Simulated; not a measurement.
# I(V) of Zr(0001) / 5.0 Å / 5 layers Hf(0001) / 4.5 Å / Zr(0001), part 2 of 2

Wanted: I(V), the biased transmission and the potential profile of Zr(0001) / 5.0 Å / 5 layers Hf(0001) / 4.5 Å / Zr(0001).

unnamed code; plane-wave DFT, PBE, PAW files; density and current solved under bias between two reservoirs (Landauer), atoms on ideal sites; PAW set soft_1.

So far. Step 2 (With a voltage probe of 25 meV): The biased cycles converged, and the potential of a lead differs from one period to the next by at most 56 meV, more than the few hundredths of an eV wanted.

## (3) Coherent transport alone

The probe is taken away, which leaves coherent transport: elastic scattering and the film's resonances stay, the loss of phase and energy in the film goes, and states bound in the film are filled by rule, by the side they lie on.

File input.yaml:

```yaml
crystal:
  lattice:
    - [3.232, 0.0, 0.0]
    - [-1.616, 2.798994105, 0.0]
    - [0.0, 0.0, 79.71884093]
  atoms:
    - { symbol: Zr, position: [0.3333333333, 0.6666666667, 0.0878086023] }
    - { symbol: Zr, position: [0.6666666667, 0.3333333333, 0.1200908077] }
    - { symbol: Zr, position: [0.3333333333, 0.6666666667, 0.1523730132] }
    - { symbol: Zr, position: [0.6666666667, 0.3333333333, 0.1846552186] }
    - { symbol: Zr, position: [0.3333333333, 0.6666666667, 0.2169374241] }
    - { symbol: Zr, position: [0.6666666667, 0.3333333333, 0.2492196295] }
    - { symbol: Zr, position: [0.3333333333, 0.6666666667, 0.2815018349] }
    - { symbol: Zr, position: [0.6666666667, 0.3333333333, 0.3137840404] }
    - { symbol: Zr, position: [0.3333333333, 0.6666666667, 0.3460662458] }
    - { symbol: Zr, position: [0.6666666667, 0.3333333333, 0.3783484512] }
    - { symbol: Hf, position: [0.3333333333, 0.6666666667, 0.4410688815] }
    - { symbol: Hf, position: [0.6666666667, 0.3333333333, 0.4721024515] }
    - { symbol: Hf, position: [0.3333333333, 0.6666666667, 0.5031360215] }
    - { symbol: Hf, position: [0.6666666667, 0.3333333333, 0.5341695915] }
    - { symbol: Hf, position: [0.3333333333, 0.6666666667, 0.5652031616] }
    - { symbol: Zr, position: [0.6666666667, 0.3333333333, 0.6216515488] }
    - { symbol: Zr, position: [0.3333333333, 0.6666666667, 0.6539337542] }
    - { symbol: Zr, position: [0.6666666667, 0.3333333333, 0.6862159596] }
    - { symbol: Zr, position: [0.3333333333, 0.6666666667, 0.7184981651] }
    - { symbol: Zr, position: [0.6666666667, 0.3333333333, 0.7507803705] }
    - { symbol: Zr, position: [0.3333333333, 0.6666666667, 0.7830625759] }
    - { symbol: Zr, position: [0.6666666667, 0.3333333333, 0.8153447814] }
    - { symbol: Zr, position: [0.3333333333, 0.6666666667, 0.8476269868] }
    - { symbol: Zr, position: [0.6666666667, 0.3333333333, 0.8799091923] }
    - { symbol: Zr, position: [0.3333333333, 0.6666666667, 0.9121913977] }
kpoints:
  mp_grid: { grid: [7, 7, 1] }
hamiltonian:
  xc: pbe
  pseudopotentials: { kind: paw, paw: { folder: soft_1 } }
scf:
  occupations: { method: fermi_dirac, width: 0.1 }
  max_iter: 80
output:
  current_voltage:
    leads: [[4, 6], [19, 21]]
    bias: [0.5]
    kmesh: [14, 14]
    de: 0.036
    electrode_ends: [9, 15]
  write_potential: true
  write_density: true
  volumetric_format: npy
```

On the command line:

```sh
$ dft run input.yaml --threads 4 --pin off --max-ram 15360MiB --backend cpu --events-out ev --progress --plain --runs-dir out
```

Numbers of over 12 decimals in the logs are rounded to 6 here.

Output:

```text
[...]
Crystal: 25 atoms, lattice volume = 721.164 Å³
Basis set: ecut = 420 eV, 14355 PW (Γ)
Bands: 222, of which v1, the nominal top of the filled ones, is band 185 counted from 1 (184 counted from 0)
Symmetry: 6 space group operations
[...]
k-points: 8 of 49 (time reversal used)
[...]
SCF iter   1: F=—  HF=-162294.886734 eV  |F-HF|=—  |Δ(HF+E_count)|=         —  Δρ=4.00e-2  dr2=1.59e3  ethr=3.10e-3  ⟨swp⟩=9.0  Hψ=6841  notcnv=0
[...]
SCF iter  13: F=-162283.525906 eV  HF=-162283.525906 eV  |F-HF|=7.82e-8  |Δ(HF+E_count)|=   4.09e-7  Δρ=1.68e-6  dr2=9.23e-8  ethr=2.70e-11  ⟨swp⟩=31.8  Hψ=14216  notcnv=0
SCF 1 converged in 13 iterations: F = -162283.525906 eV  dr2 = 9.23e-8
[...]
bias +0 V, iteration  1: dr2 2.98e-1 eV, mean Fermi level 11.0827 eV
bias +0 V, iteration  2: dr2 2.88e-3 eV, mean Fermi level 11.0837 eV
bias +0 V, iteration  3: dr2 4.39e-4 eV, mean Fermi level 11.0847 eV
bias +0 V, iteration  4: dr2 2.07e-4 eV, mean Fermi level 11.0851 eV
bias +0 V, iteration  5: dr2 1.00e-5 eV, mean Fermi level 11.0852 eV
bias +0 V, iteration  6: dr2 4.31e-6 eV, mean Fermi level 11.0853 eV
bias +0 V, iteration  7: dr2 5.29e-7 eV, mean Fermi level 11.0854 eV
bias +0 V, iteration  8: dr2 2.33e-8 eV, mean Fermi level 11.0855 eV
bias +0.5 V, iteration  1: dr2 1.08e3 eV, mean Fermi level 11.0532 eV
bias +0.5 V, iteration  2: dr2 1.64e2 eV, mean Fermi level 11.0907 eV
bias +0.5 V, iteration  3: dr2 7.15e0 eV, mean Fermi level 11.0907 eV
bias +0.5 V, iteration  4: dr2 1.40e-2 eV, mean Fermi level 11.0916 eV
bias +0.5 V, iteration  5: dr2 3.41e-3 eV, mean Fermi level 11.0921 eV
bias +0.5 V, iteration  6: dr2 1.27e-3 eV, mean Fermi level 11.0921 eV
bias +0.5 V, iteration  7: dr2 1.28e-4 eV, mean Fermi level 11.0922 eV
bias +0.5 V, iteration  8: dr2 3.13e-5 eV, mean Fermi level 11.0922 eV
bias +0.5 V, iteration  9: dr2 1.92e-6 eV, mean Fermi level 11.0922 eV
bias +0.5 V, iteration 10: dr2 2.36e-7 eV, mean Fermi level 11.0922 eV
bias +0.5 V, iteration 11: dr2 2.05e-8 eV, mean Fermi level 11.0922 eV
transmission: 146 of 1392 steps passed
transmission: 286 of 1392 steps passed
[...]
transmission: 1392 of 1392 steps passed
[...]
SCF converged after 13 iterations
Free energy (F): -162283.525906 eV
[...]
Internal energy: -162282.410528 eV  (E = F + TS)
E sigma→0 (E₀):  -162282.968217 eV
Entropy (-TS):   -1.115378 eV (-44.615 meV/atom)
Fermi energy:    11.088191 eV
[...]
--- Band table (eV; the first three rows and the last of 8) ---
  k-point 0: bands = [... 181 lower, 11.7934, 11.7937, 11.7937, 11.8544, 11.8655, 11.8655, 11.8677, 11.8682, ... 33 higher]
  k-point 1: bands = [... 181 lower, 11.2423, 11.3418, 11.3588, 11.3616, 11.4263, 11.4290, 11.4492, 11.5657, ... 33 higher]
  k-point 2: bands = [... 181 lower, 10.6237, 10.7657, 10.8511, 11.0328, 11.0329, 11.1567, 11.2109, 11.3581, ... 33 higher]
  k-point 7: bands = [... 181 lower, 10.4293, 10.7753, 10.8372, 10.8559, 10.8920, 10.9407, 10.9447, 10.9785, ... 33 higher]
--- Current–voltage curve ---
[...]
electrodes : end at 30.16 and 49.56 Å
  density    : 368 bands, filled at a thermal energy of 1.000e-1 eV; current at 300 K
[...]
At 0 V the conductance is 3.8406e-6 S, 4.2455e13 S/m².
  At 0.5 V, more electrons lie in bound states, which couple to no lead and are filled by their side, than have moved since 0 V: before a thin film that holds them the field can be low. See output.current_voltage.electrode_ends.
```

Wall time 14 min (4 threads of Arm Neoverse V1, shared host); peak memory 5.6 GiB; 50 min of CPU time.

Numbers from this step:

```yaml
conductance_at_0_v: 4.25e13 S/m²
conductance_at_0_v_per_cell: 0.04957 G₀
current_at_0p5_v: 8.44e-7 A
voltage_drop_at_0p5_v: 0.4828 V
i_v_at_the_lowest_positive_bias_per_cell: 0.02179 G₀
```

Cell area 9.046 Å². Table of current through one cell, I by bias:

| bias (V) | current through one cell, I (μA) |
| --- | --- |
| 0.000 | 0 |
| 0.500 | 0.844 |

Curves for up to five of the biases; the window between the two Fermi levels is ±V/2. Transmission per spin, zone mean against energy, zero at the mean Fermi level; read off at these points:

| energy (eV) | 0 V | 0.5 V |
| --- | --- | --- |
| -0.540 | - | 0.0541 |
| -0.432 | - | 0.0532 |
| -0.288 | 0.0319 | 0.0203 |
| -0.216 | 0.0496 | 0.00765 |
| -0.180 | 0.0254 | 0.0103 |
| -0.144 | 0.0614 | 0.0244 |
| -0.072 | 0.0484 | 0.0251 |
| 0.000 | 0.0421 | 0.00425 |
| 0.036 | 0.0836 | 0.0362 |
| 0.072 | 0.0627 | 0.0322 |
| 0.180 | 0.144 | 0.0100 |
| 0.288 | 0.123 | 0.0553 |
| 0.432 | - | 0.0333 |
| 0.540 | - | 0.0591 |

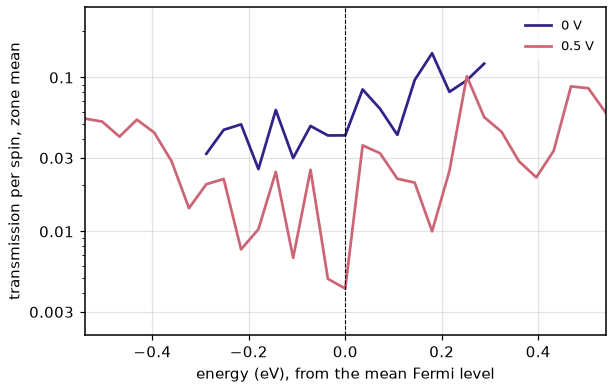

Transmission per spin, zone mean, plotted against energy.

The open channels of the leads at 0 V, zone mean by energy, zero at the Fermi level:

```
energy (eV)  channels left  channels right
     -0.288          0.383           0.383
     -0.252          0.383           0.383
     -0.216          0.444           0.444
     -0.180          0.490           0.490
     -0.144          0.612           0.612
     -0.108          0.490           0.490
     -0.072          0.459           0.490
     -0.036          0.490           0.490
      0.000          0.551           0.551
      0.036          0.704           0.704
      0.072          0.832           0.837
      0.108          0.837           0.837
      0.144           1.02            1.02
      0.180           1.14            1.14
      0.216           1.33            1.33
      0.252           1.27            1.27
      0.288           1.23            1.23
```

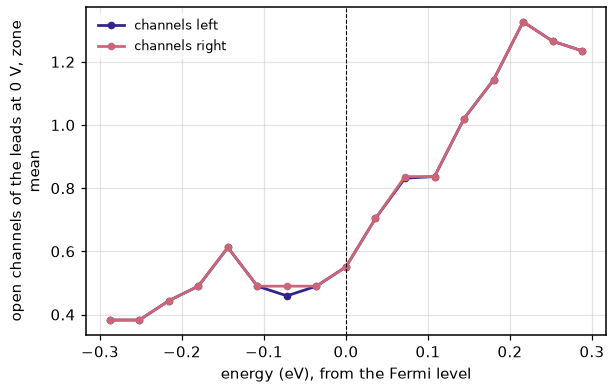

Open channels of the leads at 0 V, zone mean, plotted against energy.

The Hartree potential energy less that at 0 V, planar mean, 0.5 V oscillates, so the rows of the table below give means over windows of 10 Å about each position, cut where the curve ends. Its maxima inside the range that stand out by 2 % of the span (Å: eV): 5.6: 0.265, 30.6: 0.257, 37.6: 0.0632, 41.3: -0.0330, 47.9: -0.221. Its minima: 28.2: 0.236, 36.7: 0.0148, 40.2: -0.0763, 46.6: -0.232, 74.2: -0.251.

The Hartree potential energy less that at 0 V, planar mean, 0.5 V by z; means over each step:

| z (Å) | Hartree potential energy less that at 0 V, planar mean, 0.5 V (eV) |
| --- | --- |
| 0 | 0.139 |
| 10 | 0.257 |
| 20 | 0.251 |
| 30 | 0.217 |
| 40 | -0.0317 |
| 50 | -0.225 |
| 60 | -0.237 |
| 70 | -0.244 |

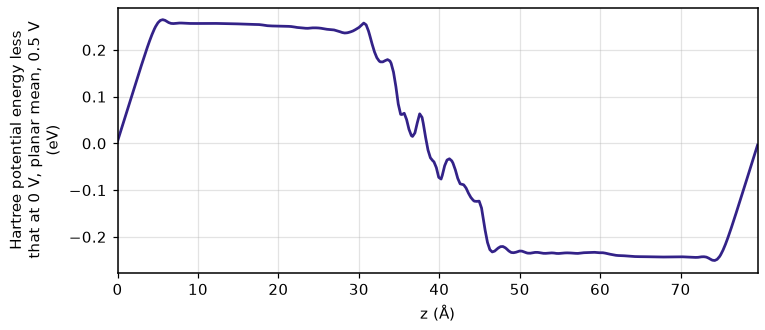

Hartree potential energy less that at 0 V, planar mean, 0.5 V, plotted against z.

The conductance at 0 V is 4.2e13 S/m², 7.5 % under the 4.6e13 S/m² of the last finished run.

## (4) What came out

```json
{"conductance at 0 V, with the probe": "4.6e13 S/m²", "current density at 0.5 V, with the probe": "2.04e13 A/m²", "voltage drop at 0.5 V, with the probe": "0.457 V"}
```

**Reading.** With the voltage probe the junction passes 2.0e13 A/m² at 0.5 V and has a conductance of 4.6e13 S/m² at 0 V. With 0.054 G0 per surface cell the junction lies between tunnelling and contact. 91.4 % of the bias falls between the cuts in the two leads at 0.5 V, the rest at the reservoirs. The leads' potential fails to repeat by up to 56 meV, more than the few hundredths of an eV wanted. On every other k-point the current with the probe differs by up to 4.6 % (at 0.5 V), a sign, though no proof, that the mesh serves. On every other k-point the current without the probe differs by up to 11 % (at 0.5 V), so the mesh isn't converged. There the estimate for unresolved edges and levels reaches 0.29 times the current. With the voltage probe the current at 0.5 V is 2.19 times that of coherent transport alone; a probe lets electrons enter the film and leave at another wavevector and energy, and it also changes the film's filling under bias. Spin-orbit coupling is left out, which matters for Hf. Hf(0001) is stretched by 1.1 % in plane to fit Zr(0001), at its own atomic volume.

[Logs are printed without paths, hosts, clocks, repeated set-up lines and the standing remarks that a program may print on its own settings, such as how far it seeks lower states.]

[Hosts, paths, dates, database ids (printed as entryN), source tags and the programs' standing remarks are cut or masked in the printed files.]
